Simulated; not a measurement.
## Metal on semiconductor: SiC/Zr

Aim: where the metal's Fermi level sits in the semiconductor's gap in SiC/Zr, and what the stack passes. The semiconductor is SiC zinc blende(111), undoped, with its far face capped by hydrogen, and the metal is Zr hcp(0001), in direct contact. After relaxation the nearest pair at the metal is Zr–Si at 3.08 Å, at a slant. The common net has a side of 3.097 Å, which strains the semiconductor by +0.0 % and the metal by -4.1 %, against typed lattice constants near PBE's. The first steps treat the bulk crystals alone.

Main program and level: unnamed code; PBE DFT, plane waves, PAW files, in the first sound run; inputs show where later runs differ.

### 1. The starting structure

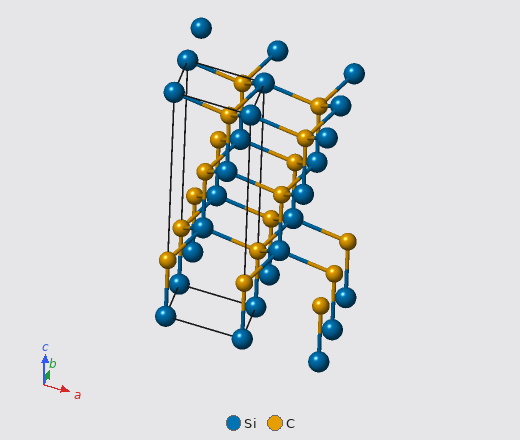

The cell as given, slightly off an axis (silicon blue, carbon orange). 2×2×1 cells are drawn. Bonds to atoms that aren't drawn are left out. Some periodic images of atoms are drawn too.

### 2. The strained electrode, 6 atoms, electrode SiC zinc blende(111)

The electrode is held to the junction's net and relaxed along the normal; its spacing is used for the ideal lead layers.

input.yaml

```yaml
crystal:
  lattice:
    - [3.097, 0.0, 0.0]
    - [-1.5485, 2.6820806755, 0.0]
    - [0.0, 0.0, 7.5866014998]
  atoms:
    - { symbol: Si, position: [0.0, 0.0, 0.0] }
    - { symbol: C, position: [0.0, 0.0, 0.25] }
    - { symbol: Si, position: [0.3333333333, 0.6666666667, 0.3333333333] }
    - { symbol: C, position: [0.3333333333, 0.6666666667, 0.5833333333] }
    - { symbol: Si, position: [0.6666666667, 0.3333333333, 0.6666666667] }
    - { symbol: C, position: [0.6666666667, 0.3333333333, 0.9166666667] }
kpoints:
  mp_grid: { grid: [12, 12, 4] }
scf:
  occupations: { method: fermi_dirac, width: 0.1 }
  max_iter: 150
hamiltonian:
  xc: pbe
relax:
  f_tol: 0.01
  max_steps: 40
  cell: { fix: [a, b, angles] }
```

The run is started by

```bash
$ dft run input.yaml --threads 8 --pin off --max-ram 16384MiB --backend cpu --events-out ev --progress --plain --runs-dir out
```

Numbers of over 12 decimals in the logs are rounded to 6 here.

Log:

```text
Engine: dft, x86_64-unknown-linux-gnu
Pseudopotentials: kind: paw
Pseudopotential: Si, paw, valence charge 4, recommended cutoff 420 eV (normal), Si.paw
Pseudopotential: C, paw, valence charge 4, recommended cutoff 420 eV (normal), C.paw
Functional definition: PBE
  parameter kappa = 0.804
  parameter beta = 0.066725
  exchange = pbe_x(kappa = kappa, mu = beta*pi^2/3)
  correlation = pbe_c(beta = beta)
Crystal: 6 atoms, lattice volume = 63.017 Å³
Basis set: ecut = 420 eV, 1225 PW (Γ), exchange–correlation on 48×48×108 points (8 copies of the dense FFT grid, shifted against one another)
Bands: 18, of which v1, the nominal top of the filled ones, is band 12 counted from 1 (11 counted from 0)
Symmetry: 18 space group operations
Space group: R3m (ITA 160), of the structure as read, at distance tolerance 4.0e-5 Å
k-points: 69 of 576 (time reversal used)
Non-local potential: Si, projectors of the file, l = 0: 2, l = 1: 2, l = 2: 2
Non-local potential: C, projectors of the file, l = 0: 2, l = 1: 2, l = 2: 1
PAW form: soft (Blöchl's): semilocal exchange-correlation on the pseudo side does not see the compensation charge
PAW one-centre angular grid: Si, 110 points (default); XC on 64 Gauss nodes
PAW one-centre angular grid: C, 110 points (default); XC on 64 Gauss nodes
Initial density: superposition of atomic densities (neutral atoms: chi_scale 0, normalization atom), corrected by the library's trained network
Initial wavefunctions: pseudopotential atomic-orbital guess
Functional: x = pbe(κ = 0.804, μ = 0.219515), c = pbe(β = 0.066725)
SCF iter   1: F=—  HF=-2661.480582 eV  |F-HF|=—  |Δ(HF+E_count)|=         —  Δρ=2.38e-3  dr2=3.80e-3  ethr=1.77e-3  ⟨swp⟩=5.7  Hψ=7146  notcnv=0
preconditioner: auto → none  [insulator: Δε(μ)=1.348 eV  Ē_g=11.854 eV  σ=0.100 eV  W_gap=1.00  n_scr=4 (ndim 8)  ℏωp=22.9 eV  f_vac=0.000  D(μ)=0.00/eV (n_scr^D=0)  ε∞_Penn≈4.7]
SCF iter   2: F=—  HF=-2661.480515 eV  |F-HF|=—  |Δ(HF+E_count)|=   6.75e-5  Δρ=5.54e-4  dr2=5.85e-5  ethr=1.58e-5  ⟨swp⟩=2.3  Hψ=2589  notcnv=0
SCF iter   3: F=—  HF=-2661.480679 eV  |F-HF|=—  |Δ(HF+E_count)|=   1.64e-4  Δρ=2.58e-4  dr2=1.20e-5  ethr=2.44e-7  ⟨swp⟩=2.8  Hψ=1985  notcnv=0
iter 4 did not close the SCF: its close was put off for the readings that it lacked (scf_convergence_deferred on its scf_iter line)
SCF iter   4: F=-2661.480725 eV  HF=-2661.480725 eV  |F-HF|=1.88e-7  |Δ(HF+E_count)|=   4.61e-5  Δρ=1.36e-5  dr2=5.18e-8  ethr=5.01e-8  ⟨swp⟩=2.0  Hψ=1947  notcnv=0
iter 5 did not close the SCF: its close was put off for the readings that it lacked (scf_convergence_deferred on its scf_iter line)
SCF iter   5: F=-2661.480725 eV  HF=-2661.480725 eV  |F-HF|=7.38e-10  |Δ(HF+E_count)|=   2.12e-7  Δρ=1.49e-6  dr2=9.25e-10  ethr=2.16e-10  ⟨swp⟩=2.0  Hψ=1969  notcnv=0
SCF iter   6: F=-2661.480725 eV  HF=-2661.480725 eV  |F-HF|=2.96e-11  |Δ(HF+E_count)|=  8.69e-10  Δρ=2.41e-7  dr2=2.16e-11  ethr=3.85e-12  ⟨swp⟩=1.4  Hψ=3477  notcnv=0
SCF 1 converged in 6 iterations: F = -2661.480725 eV  dr2 = 2.16e-11
  greatest PAW one-centre occupation: 0.643 electrons in one spin orbital (limit 2), on the C atom at site 5 (counted from 0), in its partial waves of l = 0
relax step   1: F+E_penalty+E_count = -2661.48072521 eV  Δ(F+E_penalty+E_count) = +0.000e0 eV  max|allowed force component| = 6.018e-4 eV/Å  Δτ_max = 0.0000 Å  P = -0.028 GPa  Ω = 63.017 Å³  fix = [a, b, alpha, beta, gamma]  reactions: a -0.015, b -0.015 GPa  (6 SCF iters, dr2 threshold 1.00e-7 eV, accepted)
Crystal: 6 atoms, lattice volume = 63.013 Å³
Initial density: handed on by an earlier stage of this run
Initial wavefunctions: those handed on with the density
iter 1 solved again at ethr=1.37e-9 eV; its pass at ethr=3.10e-3 eV (dr2=3.29e-7 eV) is discarded
SCF iter   1: F=—  HF=-2661.480711 eV  |F-HF|=—  |Δ(HF+E_count)|=         —  Δρ=2.20e-5  dr2=3.34e-7  ethr=1.37e-9  ⟨swp⟩=2.6  Hψ=6855  notcnv=0
preconditioner: auto → none  [insulator: Δε(μ)=1.373 eV  Ē_g=11.864 eV  σ=0.100 eV  W_gap=1.00  n_scr=4 (ndim 8)  ℏωp=22.9 eV  f_vac=0.000  D(μ)=0.00/eV (n_scr^D=0)  ε∞_Penn≈4.7]
SCF iter   2: F=—  HF=-2661.480735 eV  |F-HF|=—  |Δ(HF+E_count)|=   2.39e-5  Δρ=5.92e-6  dr2=1.73e-8  ethr=1.37e-9  ⟨swp⟩=2.0  Hψ=2070  notcnv=0
iter 3 did not close the SCF: its close was put off for the readings that it lacked (scf_convergence_deferred on its scf_iter line)
SCF iter   3: F=-2661.480735 eV  HF=-2661.480735 eV  |F-HF|=8.82e-11  |Δ(HF+E_count)|=   4.45e-9  Δρ=1.91e-6  dr2=1.29e-9  ethr=7.19e-11  ⟨swp⟩=2.1  Hψ=2055  notcnv=0
iter 4 did not close the SCF: its close was put off for the readings that it lacked (scf_convergence_deferred on its scf_iter line)
SCF iter   4: F=-2661.480735 eV  HF=-2661.480735 eV  |F-HF|=1.64e-11  |Δ(HF+E_count)|=  1.27e-11  Δρ=3.09e-7  dr2=2.37e-11  ethr=5.40e-12  ⟨swp⟩=2.0  Hψ=2073  notcnv=0
iter 5 did not close the SCF: its close was put off for the readings that it lacked (scf_convergence_deferred on its scf_iter line)
SCF iter   5: F=-2661.480735 eV  HF=-2661.480735 eV  |F-HF|=1.36e-12  |Δ(HF+E_count)|=  1.91e-11  Δρ=2.93e-8  dr2=3.31e-13  ethr=1.00e-12  ⟨swp⟩=1.0  Hψ=1242  notcnv=0
iter 6 did not close the SCF: its close was put off for the readings that it lacked (scf_convergence_deferred on its scf_iter line)
SCF iter   6: F=-2661.480735 eV  HF=-2661.480735 eV  |F-HF|=0.00e0  |Δ(HF+E_count)|=    0.00e0  Δρ=5.77e-9  dr2=1.10e-14  ethr=1.00e-12  ⟨swp⟩=1.0  Hψ=1242  notcnv=0
SCF iter   7: F=-2661.480735 eV  HF=-2661.480735 eV  |F-HF|=0.00e0  |Δ(HF+E_count)|=  1.82e-12  Δρ=1.24e-9  dr2=7.68e-16  ethr=1.00e-12  ⟨swp⟩=1.0  Hψ=2760  notcnv=0
SCF 2 converged in 7 iterations: F = -2661.480735 eV  dr2 = 7.68e-16
relax step   2: F+E_penalty+E_count = -2661.48073472 eV  Δ(F+E_penalty+E_count) = -9.504e-6 eV  max|allowed force component| = 1.022e-3 eV/Å  Δτ_max = 0.0000 Å  P = -0.011 GPa  Ω = 63.013 Å³  energy of the carried Pulay correction = +8.637e-6 eV  fix = [a, b, alpha, beta, gamma]  reactions: a -0.010, b -0.010 GPa  (7 SCF iters, dr2 threshold 7.10e-9 eV, accepted)
Initial wavefunctions: pseudopotential atomic-orbital guess (no wavefunctions were taken with the density)
iter 1 solved again at ethr=7.88e-8 eV; its pass at ethr=3.10e-3 eV (dr2=1.89e-5 eV) is discarded
SCF iter   1: F=—  HF=-2661.480712 eV  |F-HF|=—  |Δ(HF+E_count)|=         —  Δρ=4.10e-6  dr2=4.73e-9  ethr=7.88e-8  ⟨swp⟩=3.0  Hψ=10492  notcnv=0
eigensolver tolerance schedule: the retry pair's looser diagonalisation over-reported the residual by 3995.03 of it (diagonalisation noise at 0.11 of the residual, at the tolerance the schedule requests for it); recorded, not acted on — ethr = c·dr2/N_el stays at c = 1.0e-1
SCF iter   2: F=—  HF=-2661.480735 eV  |F-HF|=—  |Δ(HF+E_count)|=   2.31e-5  Δρ=2.24e-6  dr2=1.79e-9  ethr=1.97e-11  ⟨swp⟩=3.0  Hψ=2814  notcnv=0
SCF iter   3: F=—  HF=-2661.480735 eV  |F-HF|=—  |Δ(HF+E_count)|=  2.13e-10  Δρ=1.44e-6  dr2=6.54e-10  ethr=7.45e-12  ⟨swp⟩=1.0  Hψ=1242  notcnv=0
SCF iter   4: F=—  HF=-2661.480735 eV  |F-HF|=—  |Δ(HF+E_count)|=  4.32e-11  Δρ=9.20e-7  dr2=2.45e-10  ethr=2.73e-12  ⟨swp⟩=1.0  Hψ=1242  notcnv=0
SCF iter   5: F=—  HF=-2661.480735 eV  |F-HF|=—  |Δ(HF+E_count)|=  2.73e-12  Δρ=7.00e-7  dr2=1.38e-10  ethr=1.02e-12  ⟨swp⟩=1.0  Hψ=1242  notcnv=0
SCF iter   6: F=—  HF=-2661.480735 eV  |F-HF|=—  |Δ(HF+E_count)|=  1.82e-12  Δρ=5.38e-7  dr2=8.15e-11  ethr=1.00e-12  ⟨swp⟩=1.0  Hψ=1242  notcnv=0
iter 7 did not close the SCF: its close was put off for the readings that it lacked (scf_convergence_deferred on its scf_iter line)
SCF iter   7: F=-2661.480735 eV  HF=-2661.480735 eV  |F-HF|=9.09e-13  |Δ(HF+E_count)|=  9.09e-13  Δρ=2.86e-7  dr2=2.32e-11  ethr=1.00e-12  ⟨swp⟩=1.0  Hψ=1242  notcnv=0
iter 8 did not close the SCF: its close was put off for the readings that it lacked (scf_convergence_deferred on its scf_iter line)
SCF iter   8: F=-2661.480735 eV  HF=-2661.480735 eV  |F-HF|=2.27e-12  |Δ(HF+E_count)|=  3.18e-12  Δρ=1.04e-7  dr2=3.07e-12  ethr=1.00e-12  ⟨swp⟩=1.0  Hψ=1242  notcnv=0
iter 9 did not close the SCF: its close was put off for the readings that it lacked (scf_convergence_deferred on its scf_iter line)
SCF iter   9: F=-2661.480735 eV  HF=-2661.480735 eV  |F-HF|=4.55e-13  |Δ(HF+E_count)|=  1.36e-12  Δρ=3.66e-8  dr2=3.66e-13  ethr=1.00e-12  ⟨swp⟩=1.0  Hψ=1242  notcnv=0
iter 10 did not close the SCF: its close was put off for the readings that it lacked (scf_convergence_deferred on its scf_iter line)
SCF iter  10: F=-2661.480735 eV  HF=-2661.480735 eV  |F-HF|=0.00e0  |Δ(HF+E_count)|=  4.55e-13  Δρ=3.76e-10  dr2=8.45e-17  ethr=1.00e-12  ⟨swp⟩=1.0  Hψ=1242  notcnv=0
SCF iter  11: F=-2661.480735 eV  HF=-2661.480735 eV  |F-HF|=0.00e0  |Δ(HF+E_count)|=  1.36e-12  Δρ=4.00e-10  dr2=8.15e-17  ethr=1.00e-12  ⟨swp⟩=1.0  Hψ=2766  notcnv=0
SCF 3 converged in 11 iterations: F = -2661.480735 eV  dr2 = 8.15e-17
relax step   3: F+E_penalty+E_count = -2661.48073472 eV  Δ(F+E_penalty+E_count) = +0.000e0 eV  max|allowed force component| = 1.022e-3 eV/Å  Δτ_max = 0.0000 Å  P = -0.012 GPa  Ω = 63.013 Å³  fix = [a, b, alpha, beta, gamma]  reactions: a -0.011, b -0.011 GPa  stress off target by 1.37e-2 GPa on what of the cell is left free  SCF on the basis re-selected at this cell (its energy is not comparable with the rows above)  (11 SCF iters)
basis re-selected at this cell: Δ(F+E_penalty+E_count) = +0.000e0 eV, ΔP = -0.000 GPa vs the last step (what re-selecting the basis moved, of the pressure what is left beyond the Pulay correction that the steps carried, after the strain that the cell walked since its last selection, with what the two solves' SCF thresholds leave and, on support functions, any second-order correction that the steps lacked; it is no measure of the basis error at this ecutwfc). This SCF's stress stands 1.37e-2 GPa from its target on what of the cell is left free (relax.cell.stress_tol is 5.00e-2 GPa) and its largest allowed force component is 1.02e-3 eV/Å (relax.f_tol is 1.00e-2 eV/Å): [rest of the remark cut]
SCF converged after 11 iterations
Free energy (F): -2661.480735 eV
Harris-Foulkes:  -2661.480735 eV  (|F-HF|=0.00e0)
Internal energy: -2661.480680 eV  (E = F + TS)
E sigma→0 (E₀):  -2661.480708 eV
Entropy (-TS):   -0.000054 eV (-0.009 meV/atom)
Fermi energy:    10.071551 eV
--- Per-component energies (eV) ---
  E_band       = 82.509951
  E_kinetic    = 404.742827
  E_local      = -315.956988  (includes V_loc(G=0)·N_el)
  E_nonlocal   = 154.990211
  E_hartree    = 96.611039
  E_xc         = -315.708293
  E_vxc        = -327.066085  (∫ρ·V_xc dr)
  E_paw        = -1836.062422  (= ΣΔE_a)
  E_vpaw       = -27.422126  (= ΣTr[D̂ρ^β])
  E_aug_tail   = 0.000034  (compensation charges beyond the density's cutoff)
  E_ewald      = -850.097088
  E_smearing   = -0.000054  (= −TS)
  E_closure    = 0.000000  (closes the sum)
  Σ components = -2661.480735   (vs F -2661.480735, Δ=0.00e0)
--- Forces (eV/Å), atoms counted from 1 ---
  atom   1  Si     0.00000000     0.00000000     0.00102226
  atom   2  C     -0.00000000    -0.00000000    -0.00102214
  atom   3  Si    -0.00000000     0.00000000     0.00102226
  atom   4  C     -0.00000000    -0.00000000    -0.00102214
  atom   5  Si    -0.00000000     0.00000000     0.00102226
  atom   6  C     -0.00000000    -0.00000000    -0.00102214
  max |Σ_I F_I| component: 3.53e-7 eV/Å
--- Stress (GPa, compression-positive) ---
       -0.010601       0.000000      -0.000000
       -0.000000      -0.010601      -0.000000
        0.000000      -0.000000      -0.013740
  P = ⅓ Tr σ = -0.0116 GPa (-0.116 kbar)
--- Relaxed structure (2 steps of the walk, 2 accepted, 1 SCFs on fresh bases) ---
  F+E_penalty+E_count = -2661.48073472 eV   max|allowed force component| = 1.022e-3 eV/Å   (the final SCF, on the basis selected at the relaxed cell)
  cell:  # Å, volume = 63.0125 Å³
    - [3.097000, 0, 0]
    - [-1.548500, 2.682081, 0]
    - [0, 0, 7.586017]
  atoms:
    - { symbol: Si, position: [0, 0, -3.873759206241502e-6] }
    - { symbol: C, position: [0, 0, 0.250004] }
    - { symbol: Si, position: [0.333333, 0.666667, 0.333329] }
    - { symbol: C, position: [0.333333, 0.666667, 0.583337] }
    - { symbol: Si, position: [0.666667, 0.333333, 0.666663] }
    - { symbol: C, position: [0.666667, 0.333333, 0.916671] }
```

Elapsed: 12 s, on 8 threads of Intel Xeon at 2.10GHz (Emerald Rapids), shared host; peak memory 0.53 GiB.

Little changed from the start: no atom moved by 0.005 Å and no cell edge by 0.1 %.

This step gave:

```
free energy  : -2661.4807 eV
Fermi energy : 10.07 eV
pressure     : -0.01165 GPa
```

(Continued in part 2 of 5.)

[Logs are printed without paths, hosts, clocks, repeated set-up lines and the standing remarks that a program may print on its own settings, such as how far it seeks lower states.]

[Hosts, paths, dates, database ids (printed as entryN), source tags and the programs' standing remarks are cut or masked in the printed files.]
